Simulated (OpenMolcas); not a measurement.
Run report: AlBH$_{3}$F, property calculation (part 1 of 4)

- system: AlBH$_{3}$F, SMILES F[BH][AlH2]
- method: HF/6-311++G(3df,3pd), RHF, C-PCM solvent tetrahydrofuran (OpenMolcas 26.06)

The geometry comes from this level: GFN2-xTB.

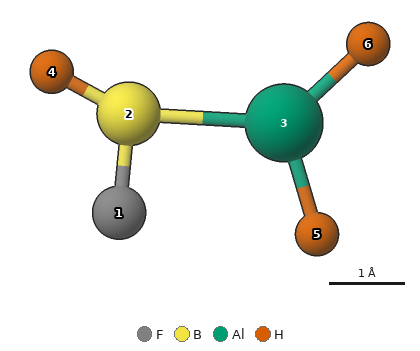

Fig. 1: The structure as given in the input (ball-and-stick view, seen on its broad side; atoms are numbered from 1 in the order of the input). Sticks mark near contacts. Bond lengths as drawn: Al–B 2.09 Å, Al–H 1.55 to 1.56 Å, B–F 1.34 Å and B–H 1.18 Å.

**The input**
```
>>> EXPORT MOLCAS_PRINT=2
&gateway
baslib
$CurrDir
coord
struct.xyz
basis
6-311ppG3df3pd
group
NoSym
ricd
rf-input
PCM-Model
Solvent=tetrahydrofuran
Conductor
End of RF-Input
&seward
&scf
prorbitals
1 1
&localisation
pipek-mezey
```

**File struct.xyz**
```
6

F      0.048010    -1.382470    -0.882240
B     -0.890070    -0.677830    -0.240050
Al     0.498880     0.763420     0.377100
H     -1.966660    -1.160180    -0.319100
H      1.922370     0.387970    -0.149060
H      0.387480     2.069090     1.213350
```

Run on 1 thread of Arm Neoverse V2, 24 GiB of memory available, shared host.

Command:
```bash
export MOLCAS_MEM=1860
pymolcas calc.inp > calc.log
```

**Log**
```
--- Start Module: gateway ---

                                              &GATEWAY

                       available to each process: 1.9 GB of memory, 1 thread

 Basis Set     1 Label: F.6-311PPG3DF3PD
 Basis set is read from library:.
 basistype.tbl is not found

 Basis Set     2 Label: B.6-311PPG3DF3PD
 Basis set is read from library:.
 basistype.tbl is not found

 Basis Set     3 Label: AL.6-311PPG3DF3PD
 Basis set is read from library:.
 basistype.tbl is not found

 Basis Set     4 Label: H.6-311PPG3DF3PD
 Basis set is read from library:.
 basistype.tbl is not found

++    Symmetry information:
      ---------------------

                    Character Table for C1

                             E
                    a        1  x, y, xy, Rz, z, xz, Ry, yz, Rx, I
--

++    Basis set information:
      ----------------------

      Basis set label: F.6-311PPG3DF3PD.........

      Electronic valence basis set:
      ------------------
      Associated Effective Charge   9.000000 au
      Associated Actual Charge      9.000000 au
      Nuclear Model: Point charge

      Shell  nPrim  nBasis  Cartesian Spherical Contaminant
         s      12       5        X
         p       6       4        X
         d       3       3                 X
         f       1       1                 X

      Basis set label: B.6-311PPG3DF3PD.........

      Electronic valence basis set:
      ------------------
      Associated Effective Charge   5.000000 au
      Associated Actual Charge      5.000000 au
      Nuclear Model: Point charge

      Shell  nPrim  nBasis  Cartesian Spherical Contaminant
         s      12       5        X
         p       6       4        X
         d       3       3                 X
         f       1       1                 X

      Basis set label: AL.6-311PPG3DF3PD.........

      Electronic valence basis set:
      ------------------
      Associated Effective Charge  13.000000 au
      Associated Actual Charge     13.000000 au
      Nuclear Model: Point charge

      Shell  nPrim  nBasis  Cartesian Spherical Contaminant
         s      13       7        X
         p      10       6        X
         d       3       3                 X
         f       1       1                 X

      Basis set label: H.6-311PPG3DF3PD.........

      Electronic valence basis set:
      ------------------
      Associated Effective Charge   1.000000 au
      Associated Actual Charge      1.000000 au
      Nuclear Model: Point charge

      Shell  nPrim  nBasis  Cartesian Spherical Contaminant
         s       6       4        X
         p       3       3        X
         d       1       1                 X
--

++    Molecular structure info:
      -------------------------

                    ************************************************
                    **** Cartesian Coordinates / bohr, angstrom ****
                    ************************************************

     Center  Label                x              y              z                     x              y              z
        1      F1               0.090726      -2.612490      -1.667192              0.048010      -1.382470      -0.882240
        2      B2              -1.681989      -1.280913      -0.453629             -0.890070      -0.677830      -0.240050
        3      AL3              0.942747       1.442655       0.712616              0.498880       0.763420       0.377100
        4      H4              -3.716449      -2.192422      -0.603012             -1.966660      -1.160180      -0.319100
        5      H5               3.632753       0.733157      -0.281683              1.922370       0.387970      -0.149060
        6      H6               0.732231       3.910013       2.292899              0.387480       2.069090       1.213350

                    ***************************************
                    *    InterNuclear Distances / bohr    *
                    ***************************************

               1 F1            2 B2            3 AL3           4 H4            5 H5            6 H6
    1 F1       0.000000
    2 B2       2.527518        0.000000
    3 AL3      4.778454        3.958179        0.000000
    4 H4       3.975363        2.234322        6.054153        0.000000
    5 H5       5.065466        5.686169        2.954344        7.916630        0.000000
    6 H6       7.657473        6.349613        2.937596        8.088064        5.013374        0.000000

                    *******************************************
                    *    InterNuclear Distances / angstrom    *
                    *******************************************

               1 F1            2 B2            3 AL3           4 H4            5 H5            6 H6
    1 F1       0.000000
    2 B2       1.337505        0.000000
    3 AL3      2.528649        2.094578        0.000000
    4 H4       2.103672        1.182352        3.203720        0.000000
    5 H5       2.680529        3.008991        1.563372        4.189300        0.000000
    6 H6       4.052160        3.360071        1.554509        4.280019        2.652963        0.000000

                    **************************************
                    *    Valence Bond Angles / degree    *
                    **************************************
                          Atom centers                 Phi
                      1 F1       2 B2       4 H4       113.05
                      5 H5       3 AL3      6 H6       116.62
--

            Nuclear Potential Energy             79.25361701 au

--- Stop Module: gateway /rc=_RC_ALL_IS_WELL_ ---

--- Start Module: seward ---

                                              &SEWARD

                       available to each process: 1.9 GB of memory, 1 thread

               SEWARD will generate:
                  Multipole Moment integrals up to order  2
                  Kinetic Energy integrals
                  Nuclear Attraction integrals (point charge)
                  One-Electron Hamiltonian integrals
                  Velocity integrals
                  Reaction Field integrals (PCM)
                  Orbital angular momentum around (  0.1549  -0.3723  -0.2670 )
                  Velocity quadrupole around (  0.1549  -0.3723  -0.2670 )
                  RI decomposed two-electron repulsion integrals stored Cholesky style
                   - acCD auxiliary basis
                   - CD Threshold:   1.00E-04

                   Integrals are discarded if absolute value <: 1.00E-14
                   Integral cutoff threshold is set to       <: 1.00E-16

            Nuclear Potential Energy             79.25361701 au

      Basis set specifications :
      Symmetry species         a
      Basis functions          179

--- Stop Module: seward /rc=_RC_ALL_IS_WELL_ ---
--- Module seward spent 4 seconds ---

--- Start Module: scf ---

                                                &SCF

                       available to each process: 1.9 GB of memory, 1 thread

++    Input section:
      --------------

      Header of the integral files:

      Cartesian coordinates in angstrom:
      -----------------------------------------------------
      No.  Label        X            Y            Z
      -----------------------------------------------------
       1   F1         0.04801000  -1.38247000  -0.88224000
       2   B2        -0.89007000  -0.67783000  -0.24005000
       3   AL3        0.49888000   0.76342000   0.37710000
       4   H4        -1.96666000  -1.16018000  -0.31910000
       5   H5         1.92237000   0.38797000  -0.14906000
       6   H6         0.38748000   2.06909000   1.21335000
      -----------------------------------------------------
      Nuclear repulsion energy =   79.25361701
--

++    Orbital specifications:
      -----------------------

      Symmetry species               1
                                     a
      Frozen orbitals                0
      Occupied orbitals             15
      Secondary orbitals           164
      Deleted orbitals               0
      Total number of orbitals     179
      Number of basis functions    179
--

      Molecular charge                           0.000

      Polarizable Continuum Model (PCM) activated
      Solvent: tetrahydrofuran
      Version: Conductor
      Average area for surface element on the cavity boundary: 0.4000 angstrom^2
      Minimum radius for added spheres: 0.2000 angstrom
      Calculation type: equilibrium

++    Optimization specifications:
      ----------------------------

      SCF Algorithm: LK-RI/DF
      LK screening threshold:                     4.50E-02
      Local-Exchange (LK) algorithm.
       - the density matrix is decomposed
      The actual AO density is used
      Number of density matrices in core                 5
      Maximum number of NDDO SCF iterations            400
      Maximum number of HF SCF iterations              400
      Threshold for SCF energy change             1.00E-09
      Threshold for density matrix                1.00E-04
      Threshold for Fock matrix                   1.50E-04
      Threshold for linear dependence             1.00E-09
      Threshold at which DIIS is turned on        1.50E-01
      Maximum depth in the DIIS procedure                5
      Maximum depth in the BFGS Hessian update          30
      Threshold at which QNR/C2DIIS is turned on  7.50E-02
      Threshold for Norm(delta) (QNR/C2DIIS)      1.00E-03
      All orbitals punched on: SCFORB
--

      Input vectors read from INPORB
      Orbital file label: *Guess orbitals

++ Convergence information
                                   SCF        iterations: Energy and convergence statistics

Iter     Tot. SCF        One-elec.       Two-elec.     Energy      Max Dij or  Max Fij      DNorm      TNorm      AccCon     Time
         Energy          Energy          Energy        Change      Delta Norm                                                in Sec.
   1  -367.690373013  -492.138527932   133.491257219   0.00E+00    1.17E-01*   6.16E-01*    5.37E+00   9.87E+01   None         1.
   2  -368.029383047  -493.722441027   134.736160280  -3.39E-01*   8.21E-02*   4.53E-02*    5.67E+00   9.90E+01   EDIIS        1.
   3  -368.056623296  -495.029786960   136.016265965  -2.72E-02*   2.16E-02*   1.95E-02*    5.75E+00   9.96E+01   c2DIIS       1.
   4  -368.064152919  -494.451612638   135.430562019  -7.53E-03*   2.07E-02*   5.39E-03*    5.76E+00   9.93E+01   QNRc2DIIS    1.
   5  -368.065078288  -494.635460229   135.613484241  -9.25E-04*   1.63E-02*   2.38E-03*    5.76E+00   9.94E+01   QNRc2DIIS    1.
   6  -368.065336605  -494.592331687   135.570097382  -2.58E-04*   1.98E-03*   7.75E-04*    5.76E+00   9.94E+01   QNRc2DIIS    1.
   7  -368.065347842  -494.596960503   135.574714961  -1.12E-05*   1.33E-03*   1.44E-04     5.75E+00   9.94E+01   QNRc2DIIS    1.
   8  -368.065349467  -494.597896495   135.575649328  -1.63E-06*   3.85E-04    4.88E-05     5.75E+00   9.94E+01   QNRc2DIIS    1.
   9  -368.065349584  -494.596920864   135.574673581  -1.16E-07*   2.46E-04    2.36E-05     5.75E+00   9.94E+01   QNRc2DIIS    1.
  10  -368.065349614  -494.597025510   135.574778196  -3.07E-08*   8.16E-05    6.37E-06     5.75E+00   9.94E+01   QNRc2DIIS    1.
  11  -368.065349618  -494.597079801   135.574832483  -3.94E-09*   3.02E-05    2.41E-06     5.75E+00   9.94E+01   QNRc2DIIS    1.
  12  -368.065349619  -494.597088559   135.574841240  -5.48E-10    5.75E-06    5.64E-07     5.75E+00   9.94E+01   QNRc2DIIS    1.

       Convergence after  12 Iterations
--

 *****************************************************************************************************************************
 *                                             SCF/KS-DFT Program, Final results                                             *
 *                                                       Final Results                                                       *
 *****************************************************************************************************************************

::    Total SCF energy                               -368.0653496187
      One-electron energy                            -494.5970885588
      Two-electron energy                             135.5748412402
      Nuclear repulsion energy                         -9.0431023001
      Kinetic energy (interpolated)                   367.6991536313
      Virial theorem                                    1.0009959120
      Total spin, S(S+1)                                0.0000000000
      Total spin, S                                     0.0000000000
      Max non-diagonal density matrix element           0.0000039938
      Max non-diagonal Fock matrix element              0.0000004573

      All orbitals with orbital energies smaller than  E(LUMO)+0.5 are printed

++    Molecular orbitals:
      -------------------

      Title: SCF orbitals

      Molecular orbitals for symmetry species 1: a

          Orbital            1         2         3         4         5         6         7         8         9        10
          Energy          -58.3811  -26.2794   -7.6080   -4.7990   -3.1134   -3.1126   -3.1114   -1.5937   -0.7661   -0.6900
          Occ. No.          2.0000    2.0000    2.0000    2.0000    2.0000    2.0000    2.0000    2.0000    2.0000    2.0000

          Orbital           11        12        13        14        15        16        17        18        19        20
          Energy           -0.6507   -0.5513   -0.4528   -0.3183   -0.2960    0.0469    0.0673    0.0831    0.0887    0.0983
          Occ. No.          2.0000    2.0000    2.0000    2.0000    2.0000    0.0000    0.0000    0.0000    0.0000    0.0000

          Orbital           21        22        23        24        25        26        27        28        29        30
          Energy            0.1055    0.1139    0.1160    0.1265    0.1485    0.1563    0.1762    0.1916    0.2248    0.2361
          Occ. No.          0.0000    0.0000    0.0000    0.0000    0.0000    0.0000    0.0000    0.0000    0.0000    0.0000

          Orbital           31        32        33        34        35        36        37        38        39        40
          Energy            0.2470    0.2778    0.2931    0.3051    0.3087    0.3198    0.3269    0.3349    0.3633    0.3818
          Occ. No.          0.0000    0.0000    0.0000    0.0000    0.0000    0.0000    0.0000    0.0000    0.0000    0.0000

          Orbital           41        42        43        44        45        46        47        48        49
          Energy            0.3845    0.4139    0.4207    0.4219    0.4511    0.4541    0.4957    0.5025    0.5289
          Occ. No.          0.0000    0.0000    0.0000    0.0000    0.0000    0.0000    0.0000    0.0000    0.0000

--

++    Molecular charges:
      ------------------

      Mulliken charges per centre and basis function type
      ---------------------------------------------------

                F1      B2      AL3     H4      H5      H6
      1s       3.6222  3.3037  4.9047  1.0464  0.9866  1.0075
      2px      1.7328  0.7039  2.6459  0.0262  0.0301  0.0017
      2pz      1.8030  0.3238  2.2609  0.0028  0.0043  0.0034
      2py      1.8149  0.7953  2.5522  0.0087 -0.0006  0.0212
      3d2+     0.0031  0.0322  0.0492  0.0006  0.0000 -0.0000
      3d1+     0.0013  0.0415  0.0171  0.0002  0.0000  0.0000
      3d0      0.0018  0.0205  0.0094  0.0002  0.0000  0.0000
      3d1-     0.0029  0.0189  0.0397  0.0000  0.0000  0.0002
      3d2-     0.0023  0.0704  0.0391  0.0005  0.0002  0.0001
      4f3+     0.0001  0.0075  0.0018  0.0000  0.0000  0.0000
      4f2+     0.0001  0.0049  0.0009  0.0000  0.0000  0.0000
      4f1+     0.0000  0.0056  0.0008  0.0000  0.0000  0.0000
      4f0      0.0000  0.0021  0.0006  0.0000  0.0000  0.0000
      4f1-     0.0000  0.0031  0.0011  0.0000  0.0000  0.0000
      4f2-     0.0001  0.0070  0.0016  0.0000  0.0000  0.0000
      4f3-     0.0001  0.0060  0.0033  0.0000  0.0000  0.0000
      Total    8.9848  5.3465 12.5282  1.0856  1.0208  1.0341

      N-E      0.0152 -0.3465  0.4718 -0.0856 -0.0208 -0.0341

      Total electronic charge=   30.000000

      Total            charge=   -0.000000
--

++    Molecular properties:
      ---------------------

      Charge (e):
                      =   -0.0000
      Dipole Moment (debye):
      Origin of the operator (angstrom)=    0.0820   -0.1970   -0.1413
                   X=  1.3685E-01               Y=  1.6584E+00               Z=  5.7749E-01           Total=  1.7614E+00
      Quadrupole Moment (debye*angstrom):
      Origin of the operator (angstrom)=    0.0820   -0.1970   -0.1413
                  XX= -2.8147E+01              XY=  8.9921E-01              XZ=  1.1781E+00              YY= -2.7593E+01
                  YZ= -4.0009E+00              ZZ= -2.5433E+01
      In traceless form (debye*angstrom)
                  XX= -1.6338E+00              XY=  1.3488E+00              XZ=  1.7671E+00              YY= -8.0346E-01
                  YZ= -6.0013E+00              ZZ=  2.4372E+00
--

--- Stop Module: scf /rc=_RC_ALL_IS_WELL_ ---
--- Module scf spent 13 seconds ---

--- Start Module: localisation ---

                                           &LOCALISATION

                       available to each process: 1.9 GB of memory, 1 thread

 Header from vector file:

* SCF orbitals

 Pipek-Mezey localisation
 Convergence threshold:   1.0000E-06 (functional)
 Convergence threshold:   1.0000E-02 (gradient)
 Screening threshold  :   1.0000E-10 (orbital rotations)
 Frozen orbitals      :      0
 Orbitals to localise :     15

 CPU  time for localisation procedure:      0.00 seconds

++    Molecular orbitals:
      -------------------

      Title: Final localised MO's

      Molecular orbitals for symmetry species 1: a
```

Time and hardware: the OpenMolcas run behind this (6 atoms in its input) took 19 s on one thread of Arm Neoverse V2. The machine was shared, so the time is rough.
